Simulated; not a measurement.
# Geometry relaxation, with input and output: RbGdS2 (part 1 of 3)

RbGdS2 (P1, 16 atoms in the cell), computed with DFT PBE+U, scalar-relativistic, plane waves, PAW, Ueff = 6 eV on Gd f, spin-polarised.

The structure was built on a prototype by a generator; it need not be a known phase. It belongs to a series of runs on one base structure; here: the perfect supercell shaken and relaxed. Figures and captions count atoms from 1; the log counts them from 0 in places.

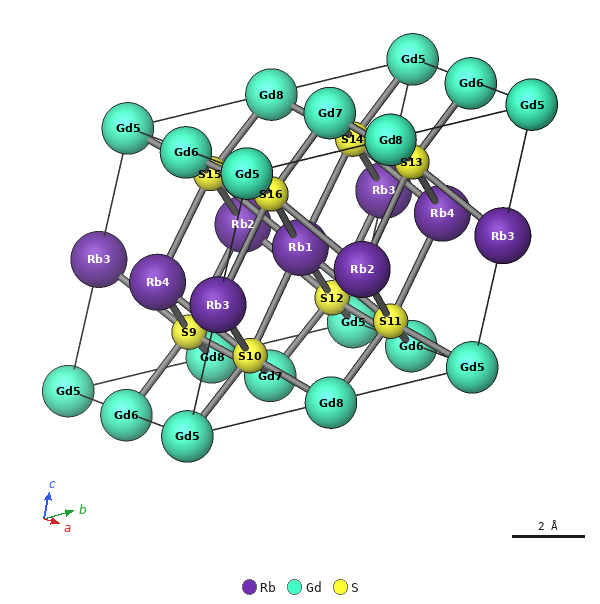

*The structure as given in the input (ball-and-stick view of the cell of the calculation, set on other vectors, seen slightly off an axis; atoms are numbered from 1 in the order of the input). An atom can appear more than once, as a periodic image.*

Near neighbours in the periodic cell (some may lie outside the picture): Rb has 6 S at 3.29 to 3.42 Å; Gd has 6 S at 2.76 to 2.91 Å; S has 3 Gd at 2.76 to 2.91 Å and 3 Rb at 3.29 to 3.42 Å.

### Input
```yaml
crystal:
  lattice:
    - [4.132966418, 7.158507822, 0.0]
    - [8.265932836, 0.0, 0.0]
    - [4.132966418, 2.386169274, -7.6848528406]
  atoms:
    - { symbol: Rb, position: [0.4981725753, 0.503334791, 0.500082104] }
    - { symbol: Rb, position: [0.50695948, 0.9966003824, 0.4999150022] }
    - { symbol: Rb, position: [-0.0013947282, 0.4993730778, 0.5002121779] }
    - { symbol: Rb, position: [-0.0065990387, 0.9987337934, 0.5018238189] }
    - { symbol: Gd, position: [-0.0074432662, -0.0024591762, 0.001774695], spin: 7.69 }
    - { symbol: Gd, position: [-0.0096786688, 0.5087702161, -0.0036119398], spin: 7.69 }
    - { symbol: Gd, position: [0.4959760931, -0.002451793, 0.0115935326], spin: 7.69 }
    - { symbol: Gd, position: [0.5002546346, 0.5011792509, -0.0039367482], spin: 7.69 }
    - { symbol: S, position: [0.2656173617, 0.2641485978, 0.1999038078] }
    - { symbol: S, position: [0.2715609299, 0.7626441072, 0.1947797277] }
    - { symbol: S, position: [0.7675261549, 0.2728875601, 0.1946441796] }
    - { symbol: S, position: [0.7693653336, 0.7648394751, 0.1978179464] }
    - { symbol: S, position: [0.7252936022, 0.7292272876, 0.8070568666] }
    - { symbol: S, position: [0.7291472456, 0.2309083908, 0.806308614] }
    - { symbol: S, position: [0.2275705693, 0.7273468174, 0.8077418869] }
    - { symbol: S, position: [0.2334449917, 0.2247669849, 0.8130456966] }
basis:
  ecutwfc: 420
  xc_grid: 2
kpoints:
  mp_grid: { grid: [2, 2, 2], shift: [0.0, 0.0, 0.0] }
hamiltonian:
  xc: pbe
  hubbard: { sites: [{ species: Gd, l: f, u_eff: 6.0 }] }
scf:
  occupations: { method: gaussian, width: 0.02 }
  lower_state_search: "off"
output:
  forces: true
  stress: false
  eigenvalues: true
  populations: true
  hubbard: { sites: [{ species: Gd, l: f }] }
magnetization:
  spin_polarized: true
relax:
  adjacent_minimum: "off"
  f_tol: 0.03
  max_steps: 25
```

Machine: 8 threads of Arm Neoverse V2, 24 GiB of memory available, shared host.

Run as:
```bash
dft run input.yaml --threads 8 --pin off --max-ram 14336MiB --backend cpu --events-out ev --progress --plain --runs-dir out
```

### Log
```
Rb: projections on atomic orbitals take those of the free atom [Ar 3d10] 4s2 4p6 5s1, of charge +0.00 (hamiltonian.pseudopotentials.projection_atoms); the dataset's partial waves leave at most 2.5e-6 of an orbital's norm unspanned inside its sphere
Gd: projections on atomic orbitals take those of the free atom [Kr 4d10] 4f7 5s2 5p6 5d1 6s2, of charge +0.00 (hamiltonian.pseudopotentials.projection_atoms); the dataset's partial waves leave at most 2.5e-4 of an orbital's norm unspanned inside its sphere
S: projections on atomic orbitals take those of the free atom [Ne] 3s2 3p4, of charge +0.00 (hamiltonian.pseudopotentials.projection_atoms); the dataset's partial waves leave at most 1.6e-7 of an orbital's norm unspanned inside its sphere
Engine: dft, aarch64-unknown-linux-gnu
Pseudopotentials: kind: paw
Pseudopotential: Rb, paw, valence charge 9, recommended cutoff 420 eV (normal), Rb.paw
Pseudopotential: Gd, paw, valence charge 18, recommended cutoff 420 eV (normal), Gd.paw
Pseudopotential: S, paw, valence charge 6, recommended cutoff 420 eV (normal), S.paw
Functional definition: PBE
  parameter kappa = 0.804
  parameter beta = 0.06672455060314922
  exchange = pbe_x(kappa = kappa, mu = beta*pi^2/3)
  correlation = pbe_c(beta = beta)
Crystal: 16 atoms, lattice volume = 454.726 Å³
Basis set: ecut = 420 eV, 8887 PW (Γ), exchange–correlation on 120×120×128 points (8 copies of the dense FFT grid, shifted against one another)
Bands: 113, of which v1, the nominal top of the filled ones, is band 78 counted from 1 (77 counted from 0)
Symmetry: 1 space group operations
Space group: P1 (ITA 1), of the structure as read, at distance tolerance 7.7e-5 Å
Magnetic group: BNS 1.1 (UNI 1), of the structure as read, at distance tolerance 7.7e-5 Å
k-points: 8
Non-local potential: Rb, projectors of the file, l = 0: 3, l = 1: 2, l = 2: 2
Non-local potential: Gd, projectors of the file, l = 0: 3, l = 1: 2, l = 2: 2, l = 3: 3
Non-local potential: S, projectors of the file, l = 0: 2, l = 1: 2, l = 2: 2
PAW form: soft (Blöchl's): semilocal exchange-correlation on the pseudo side does not see the compensation charge
PAW one-centre angular grid: Rb, 110 points (default); XC on 64 Gauss nodes
PAW one-centre angular grid: Gd, 590 points (default); XC on 64 Gauss nodes
PAW one-centre angular grid: S, 110 points (default); XC on 64 Gauss nodes
Initial density: superposition of atomic densities (chi_scale 0.1, normalization cell, long waves kept (reshape's long-wave potential 0.09 eV rms))
Starting moments: Σ|m| = 30.76 μB on 4 of 16 sites
Initial wavefunctions: pseudopotential atomic-orbital guess
Functional: x = pbe(κ = 0.804, μ = 0.2195149727645171), c = pbe(β = 0.06672455060314922)
iter 1 solved again at ethr=1.89e-3 eV; its pass at ethr=3.10e-3 eV (dr2=2.96e0 eV) is discarded
SCF iter   1: F=—  HF=-57630.751738 eV  |F-HF|=—  |Δ(HF+E_count)|=         —  Δρ=1.44e-1 (↑1.26e-1 ↓1.44e-1)  dr2=2.97e0  dr2_m=7.53e1  M=28.000 μB ∫|m|=30.163 μB  β_m=1.00  ethr=1.89e-3  ⟨swp⟩=2.2  Hψ=9285  notcnv=0
preconditioner: auto → Resta (q_TF=auto, 2.283 Å⁻¹)  ε∞=4.1  [insulator: Δε(μ)=1.718 eV  Ē_g=11.135 eV  σ=0.020 eV  W_gap=1.00  n_scr=88 (ndim 8)  ℏωp=19.7 eV  f_vac=0.000  D(μ)=0.00/eV (n_scr^D=0)  ε∞_Penn≈4.1]
spin=Collinear: Resta preconditioning applied to the charge; magnetization (m = ρ↑ − ρ↓) channel mixes plain (no charge-response kernel on spin).
SCF iter   2: F=—  HF=-57618.733255 eV  |F-HF|=—  |Δ(HF+E_count)|=    1.20e1  Δρ=1.75e-2 (↑1.05e-2 ↓1.75e-2)  dr2=1.54e0  dr2_m=4.10e-1  M=28.000 μB ∫|m|=29.190 μB  β_m=0.30  ethr=1.89e-3  ⟨swp⟩=3.8  Hψ=4665  notcnv=0  defer=83
SCF iter   3: F=—  HF=-57633.023623 eV  |F-HF|=—  |Δ(HF+E_count)|=    1.43e1  Δρ=9.81e-3 (↑9.81e-3 ↓8.33e-3)  dr2=1.19e-1  dr2_m=3.17e-1  M=28.000 μB ∫|m|=29.061 μB  β_m=1.00  ethr=9.86e-4  ⟨swp⟩=2.1  Hψ=3448  notcnv=0  defer=266
SCF iter   4: F=—  HF=-57637.774172 eV  |F-HF|=—  |Δ(HF+E_count)|=    4.75e0  Δρ=1.85e-3 (↑1.85e-3 ↓1.59e-3)  dr2=4.38e-2  dr2_m=1.00e-3  M=28.000 μB ∫|m|=28.831 μB  β_m=1.00  ethr=7.66e-5  ⟨swp⟩=3.9  Hψ=3666  notcnv=0  defer=271
SCF iter   5: F=—  HF=-57640.831834 eV  |F-HF|=—  |Δ(HF+E_count)|=    3.06e0  Δρ=1.17e-3 (↑1.17e-3 ↓8.47e-4)  dr2=7.36e-3  dr2_m=1.84e-3  M=28.000 μB ∫|m|=28.772 μB  β_m=0.30  ethr=2.81e-5  ⟨swp⟩=4.2  Hψ=3884  notcnv=0  defer=268
Mixer restart at iter 5: flushing history
spin-set hold released at iteration 5 (site moments contracting): the magnetisation degrees of freedom join the quasi-Newton model from the next iteration; the mixer history was flushed
SCF iter   6: F=—  HF=-57642.257554 eV  |F-HF|=—  |Δ(HF+E_count)|=    1.43e0  Δρ=1.13e-3 (↑8.60e-4 ↓1.13e-3)  dr2=4.24e-3  dr2_m=2.47e-3  M=28.000 μB ∫|m|=28.757 μB  β_m=0.65  ethr=4.72e-6  ⟨swp⟩=2.5  Hψ=3771  notcnv=0  defer=268
SCF iter   7: F=—  HF=-57643.672394 eV  |F-HF|=—  |Δ(HF+E_count)|=    1.41e0  Δρ=1.54e-3 (↑1.54e-3 ↓2.58e-4)  dr2=9.14e-3  dr2_m=2.97e-3  M=28.000 μB ∫|m|=28.724 μB  β_m=0.57  ethr=2.72e-6  ⟨swp⟩=5.4  Hψ=5070  notcnv=0  defer=269
SCF iter   8: F=—  HF=-57643.665399 eV  |F-HF|=—  |Δ(HF+E_count)|=   6.99e-3  Δρ=3.98e-4 (↑3.98e-4 ↓3.43e-4)  dr2=1.33e-4  dr2_m=5.55e-4  M=28.000 μB ∫|m|=28.729 μB  β_m=0.73  ethr=2.72e-6  ⟨swp⟩=3.8  Hψ=3760  notcnv=0  defer=256
SCF iter   9: F=—  HF=-57643.666136 eV  |F-HF|=—  |Δ(HF+E_count)|=   7.37e-4  Δρ=1.38e-4 (↑1.38e-4 ↓9.81e-5)  dr2=4.40e-5  dr2_m=5.24e-5  M=28.000 μB ∫|m|=28.729 μB  β_m=0.87  ethr=8.51e-8  ⟨swp⟩=2.0  Hψ=3379  notcnv=0  defer=256
SCF iter  10: F=—  HF=-57643.666267 eV  |F-HF|=—  |Δ(HF+E_count)|=   1.31e-4  Δρ=1.44e-5 (↑1.44e-5 ↓1.32e-5)  dr2=5.95e-6  dr2_m=1.44e-7  M=28.000 μB ∫|m|=28.730 μB  β_m=0.93  ethr=1.44e-8  ⟨swp⟩=13.2  Hψ=9988  notcnv=0
SCF iter  11: F=-57643.666282 eV  HF=-57643.666282 eV  |F-HF|=3.00e-7  |Δ(HF+E_count)|=   1.51e-5  Δρ=4.47e-6 (↑4.47e-6 ↓3.89e-6)  dr2=6.30e-7  dr2_m=2.08e-9  M=28.000 μB ∫|m|=28.730 μB  ethr=3.81e-9  ⟨swp⟩=4.1  Hψ=6438  notcnv=0
SCF 1 converged in 11 iterations: F = -57643.666282 eV  dr2 = 6.30e-7
  greatest PAW one-centre occupation: 0.999 electrons in one spin orbital (limit 2), on the Gd atom at site 5 (counted from 0), in its partial waves of l = 0
relax step   1: F+E_penalty+E_count = -57643.66628239 eV  Δ(F+E_penalty+E_count) = +0.000e0 eV  max|allowed force component| = 4.860e-1 eV/Å  Δτ_max = 0.0000 Å  (11 SCF iters, dr2 threshold 2.25e-5 eV, accepted)
Initial density: handed on by an earlier stage of this run
Starting moments: Σ|m| = 30.76 μB on 4 of 16 sites; this step starts from the density that it was given
Initial wavefunctions: those handed on with the density
iter 1 solved again at ethr=1.88e-4 eV; its pass at ethr=3.10e-3 eV (dr2=2.94e-1 eV) is discarded
SCF iter   1: F=—  HF=-57638.340986 eV  |F-HF|=—  |Δ(HF+E_count)|=         —  Δρ=6.08e-2 (↑5.12e-2 ↓6.08e-2)  dr2=2.95e-1  dr2_m=1.30e1  M=28.000 μB ∫|m|=28.760 μB  β_m=0.30  ethr=1.88e-4  ⟨swp⟩=1.7  Hψ=8620  notcnv=0  defer=253
preconditioner: auto → Resta (q_TF=auto, 2.283 Å⁻¹)  ε∞=3.9  [insulator: Δε(μ)=1.936 eV  Ē_g=11.588 eV  σ=0.020 eV  W_gap=1.00  n_scr=88 (ndim 8)  ℏωp=19.7 eV  f_vac=0.044  D(μ)=0.00/eV (n_scr^D=0)  ε∞_Penn≈3.9]
spin=Collinear: Resta preconditioning applied to the charge; magnetization (m = ρ↑ − ρ↓) channel mixes plain (no charge-response kernel on spin).
SCF iter   2: F=—  HF=-57640.830518 eV  |F-HF|=—  |Δ(HF+E_count)|=    2.49e0  Δρ=4.41e-2 (↑3.73e-2 ↓4.41e-2)  dr2=1.26e-1  dr2_m=6.88e0  M=28.000 μB ∫|m|=28.750 μB  β_m=0.65  ethr=1.88e-4  ⟨swp⟩=3.1  Hψ=3379  notcnv=0  defer=253
SCF iter   3: F=—  HF=-57643.555698 eV  |F-HF|=—  |Δ(HF+E_count)|=    2.73e0  Δρ=1.13e-3 (↑1.13e-3 ↓5.82e-4)  dr2=6.59e-3  dr2_m=1.59e-3  M=28.000 μB ∫|m|=28.732 μB  β_m=0.70  ethr=8.10e-5  ⟨swp⟩=4.4  Hψ=4965  notcnv=0  defer=256
SCF iter   4: F=—  HF=-57643.552040 eV  |F-HF|=—  |Δ(HF+E_count)|=   3.66e-3  Δρ=4.60e-4 (↑4.60e-4 ↓2.75e-4)  dr2=1.80e-3  dr2_m=1.96e-4  M=28.000 μB ∫|m|=28.735 μB  β_m=0.67  ethr=4.23e-6  ⟨swp⟩=3.5  Hψ=3758  notcnv=0  defer=253
SCF iter   5: F=—  HF=-57643.550838 eV  |F-HF|=—  |Δ(HF+E_count)|=   1.20e-3  Δρ=9.00e-5 (↑9.00e-5 ↓8.78e-5)  dr2=1.21e-4  dr2_m=1.62e-5  M=28.000 μB ∫|m|=28.735 μB  β_m=0.71  ethr=1.15e-6  ⟨swp⟩=2.7  Hψ=3558  notcnv=0  defer=253
SCF iter   6: F=—  HF=-57643.550882 eV  |F-HF|=—  |Δ(HF+E_count)|=   4.41e-5  Δρ=3.12e-5 (↑3.12e-5 ↓2.76e-5)  dr2=2.49e-5  dr2_m=9.30e-7  M=28.000 μB ∫|m|=28.735 μB  β_m=0.85  ethr=7.75e-8  ⟨swp⟩=2.0  Hψ=2595  notcnv=0  defer=253
SCF iter   7: F=-57643.550901 eV  HF=-57643.550900 eV  |F-HF|=1.23e-6  |Δ(HF+E_count)|=   1.85e-5  Δρ=7.16e-6 (↑7.16e-6 ↓6.78e-6)  dr2=1.97e-6  dr2_m=1.06e-8  M=28.000 μB ∫|m|=28.735 μB  ethr=9.46e-9  ⟨swp⟩=13.6  Hψ=9558  notcnv=0
SCF 2 converged in 7 iterations: F = -57643.550901 eV  dr2 = 1.97e-6
  greatest PAW one-centre occupation: 0.999 electrons in one spin orbital (limit 2), on the Gd atom at site 4 (counted from 0), in its partial waves of l = 0
relax step   2: F+E_penalty+E_count = -57643.55090140 eV  Δ(F+E_penalty+E_count) = +1.154e-1 eV  max|allowed force component| = 1.228e0 eV/Å  Δτ_max = 0.1729 Å  (7 SCF iters, dr2 threshold 1.48e-5 eV, rejected (line search))
SCF iter   1: F=—  HF=-57641.624839 eV  |F-HF|=—  |Δ(HF+E_count)|=         —  Δρ=4.03e-2 (↑3.37e-2 ↓4.03e-2)  dr2=1.37e-1  dr2_m=5.69e0  M=28.000 μB ∫|m|=28.734 μB  β_m=0.30  ethr=8.58e-4  ⟨swp⟩=5.6  Hψ=5184  notcnv=0  defer=229
preconditioner: auto → Resta (q_TF=auto, 2.283 Å⁻¹)  ε∞=3.9  [insulator: Δε(μ)=2.047 eV  Ē_g=11.604 eV  σ=0.020 eV  W_gap=1.00  n_scr=88 (ndim 8)  ℏωp=19.7 eV  f_vac=0.044  D(μ)=0.00/eV (n_scr^D=0)  ε∞_Penn≈3.9]
spin=Collinear: Resta preconditioning applied to the charge; magnetization (m = ρ↑ − ρ↓) channel mixes plain (no charge-response kernel on spin).
SCF iter   2: F=—  HF=-57642.621572 eV  |F-HF|=—  |Δ(HF+E_count)|=   9.97e-1  Δρ=2.91e-2 (↑2.46e-2 ↓2.91e-2)  dr2=5.93e-2  dr2_m=2.99e0  M=28.000 μB ∫|m|=28.731 μB  β_m=0.65  ethr=8.79e-5  ⟨swp⟩=3.0  Hψ=3724  notcnv=0  defer=256
SCF iter   3: F=—  HF=-57643.756560 eV  |F-HF|=—  |Δ(HF+E_count)|=    1.13e0  Δρ=6.31e-4 (↑6.31e-4 ↓4.12e-4)  dr2=1.92e-3  dr2_m=7.45e-4  M=28.000 μB ∫|m|=28.724 μB  β_m=0.77  ethr=3.80e-5  ⟨swp⟩=4.2  Hψ=5546  notcnv=0  defer=256
SCF iter   4: F=—  HF=-57643.756013 eV  |F-HF|=—  |Δ(HF+E_count)|=   5.47e-4  Δρ=2.75e-4 (↑2.75e-4 ↓1.60e-4)  dr2=8.45e-4  dr2_m=4.83e-5  M=28.000 μB ∫|m|=28.725 μB  β_m=0.70  ethr=1.23e-6  ⟨swp⟩=3.1  Hψ=3362  notcnv=0  defer=256
SCF iter   5: F=—  HF=-57643.755452 eV  |F-HF|=—  |Δ(HF+E_count)|=   5.60e-4  Δρ=7.32e-5 (↑7.32e-5 ↓5.27e-5)  dr2=6.06e-5  dr2_m=6.89e-6  M=28.000 μB ∫|m|=28.724 μB  β_m=0.69  ethr=5.41e-7  ⟨swp⟩=2.5  Hψ=3257  notcnv=0  defer=256
SCF iter   6: F=—  HF=-57643.755899 eV  |F-HF|=—  |Δ(HF+E_count)|=   4.47e-4  Δρ=2.03e-5 (↑2.03e-5 ↓1.89e-5)  dr2=1.12e-5  dr2_m=4.73e-7  M=28.000 μB ∫|m|=28.724 μB  β_m=0.85  ethr=3.89e-8  ⟨swp⟩=2.0  Hψ=3254  notcnv=0  defer=256
SCF iter   7: F=—  HF=-57643.755906 eV  |F-HF|=—  |Δ(HF+E_count)|=   6.81e-6  Δρ=8.54e-6 (↑8.54e-6 ↓6.36e-6)  dr2=1.87e-6  dr2_m=1.41e-8  M=28.000 μB ∫|m|=28.724 μB  β_m=0.90  ethr=7.21e-9  ⟨swp⟩=2.1  Hψ=2522  notcnv=0  defer=256
SCF iter   8: F=-57643.755907 eV  HF=-57643.755907 eV  |F-HF|=6.28e-8  |Δ(HF+E_count)|=   9.92e-7  Δρ=1.43e-6 (↑1.43e-6 ↓1.31e-6)  dr2=7.13e-8  dr2_m=1.09e-9  M=28.000 μB ∫|m|=28.724 μB  ethr=6.41e-11  ⟨swp⟩=12.2  Hψ=9807  notcnv=0
SCF 3 converged in 8 iterations: F = -57643.755907 eV  dr2 = 7.13e-8
relax step   3: F+E_penalty+E_count = -57643.75590682 eV  Δ(F+E_penalty+E_count) = -8.962e-2 eV  max|allowed force component| = 1.000e-2 eV/Å  Δτ_max = 0.0814 Å  (8 SCF iters, accepted)
```

Run time: the PBE+U relaxation behind this (16 atoms in its input) took 28 s of wall time on 8 threads of Arm Neoverse V2. The machine was shared, and the program was a development build.
